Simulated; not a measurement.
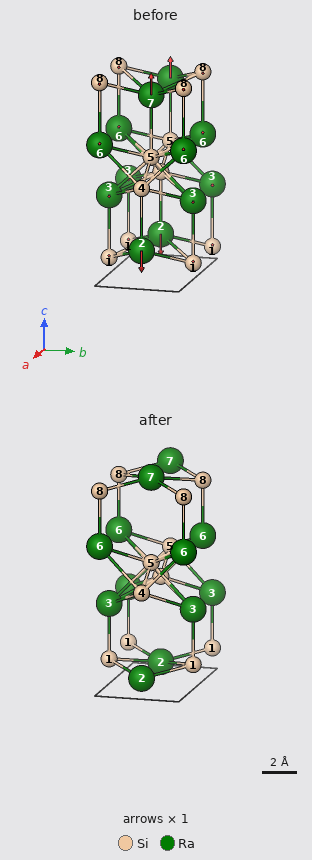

The structure of a slab of composition RaSi (cut from the Cmcm phase) before (top) and after (bottom) a relaxation, at one scale. The red arrows give the displacements, at their true length.

Style: ball-and-stick. Shown: the 2 × 1 repeat of the cell, outlined in the plane, without the vacuum, slightly off an axis.

The slab is the (0 1 0) face of RaSi.

Method: DFT PBE, scalar-relativistic, plane waves, PAW.

Input
```yaml
crystal:
  lattice:
    - [4.1955360445, 0.0, 0.0]
    - [0.0, 5.1610553966, 0.0]
    - [0.0, 0.0, 26.156306995]
  atoms:
    - { symbol: Si, position: [0.25, 0.0, 0.2867377264] }
    - { symbol: Ra, position: [0.75, 0.5, 0.3280104766] }
    - { symbol: Ra, position: [0.25, 0.0, 0.4320172556] }
    - { symbol: Si, position: [0.75, 0.5, 0.4732900057] }
    - { symbol: Si, position: [0.25, 0.5, 0.5267099943] }
    - { symbol: Ra, position: [0.75, 0.0, 0.5679827444] }
    - { symbol: Ra, position: [0.25, 0.5, 0.6719895234] }
    - { symbol: Si, position: [0.75, 0.0, 0.7132622736] }
basis:
  ecutwfc: 600
  ecutrho_ratio: 5
kpoints:
  mp_grid: { grid: [8, 7, 1] }
hamiltonian:
  xc: pbe
scf:
  occupations: { method: gaussian, width: 0.1 }
output:
  forces: true
  eigenvalues: true
  write_density: true
  write_potential: true
  elf: true
  volumetric_format: npy
relax:
  adjacent_minimum: "off"
  f_tol: 0.02
  max_steps: 60
efield:
  axis: 3
  dipole_correction: true
  ramp_width: 0.04
```

Launched with:
```bash
dft run input.yaml --threads 2 --pin off --max-ram 5632MiB --backend cpu --events-out ev --progress --plain --runs-dir out
```

### What changed between the two?

Over 9 geometry steps the energy falls by 0.949 eV per cell of the calculation. The largest force component goes from 0.81 to 0.0024 eV/Å. The largest moves relative to the structure's centre, 1.38 Å, are those of Ra2 and Ra7. Ra2 goes along the normal (−c). By element the largest moves are Ra 1.38 Å, Si 0.21 Å. The lattice vectors keep their values. Near-neighbour distances that change, for instance: Ra2–Si4 3.800 → 5.207 Å, Ra6–Si8 3.800 → 3.376 Å, Ra3–Si5 3.577 → 3.710 Å, Ra7–Si8 3.496 → 3.364 Å. Near contacts open: Ra2–Si4 (3.80 → 5.21 Å), Si5–Ra7 (3.80 → 5.21 Å). Among the angles between lasting bonds that change: Ra2–Si1–Ra3 72.0° → 98.7°, Ra2–Si1–Ra2 144.0° → 162.6°, Si1–Ra2–Si1 144.0° → 162.6°.

Timing: the PBE relaxation behind this (8 atoms in its input) needed 16 min (wall time) on 2 threads of Arm Neoverse V1, with a peak memory of 2.2 GiB. The host was shared, so the time is rough. The program was a development build.
